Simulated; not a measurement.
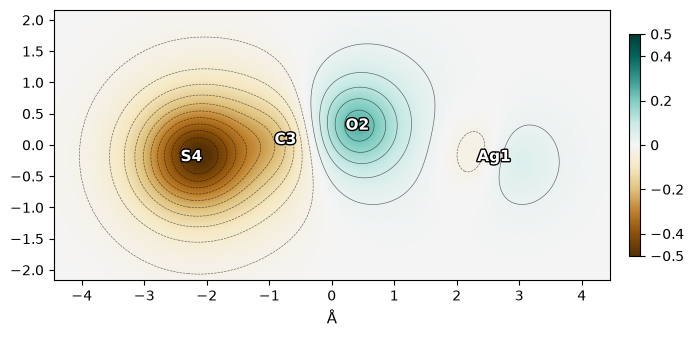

The picture shows: CAgOS (charge +1). The HOMO on a plane 0.8 Å above the molecular plane (values in Å⁻³ᐟ²; the overall sign is arbitrary).

Geometry: PBE0-D4/def2-TZVP; core potentials replace the inner electrons of Ag.

The calculation used an electronic-structure code, RKS PBE0-D4/def2-TZVPPD.

**Describe this orbital and give its energy.**

By Hirshfeld shares it lies mainly on S4 (about 65 %), O2 (about 20 %) and C3 (about 15 %); it changes sign across the molecular plane (π type); π-antibonding (a node) across O2–C3. Its energy is −13.06 eV.

Cost: the PBE0-D4/def2-TZVPPD run behind this (4 atoms in its input) took 2.7 s (wall time) on 4 threads of Arm Neoverse N1. The host was shared, and the program was a development build.
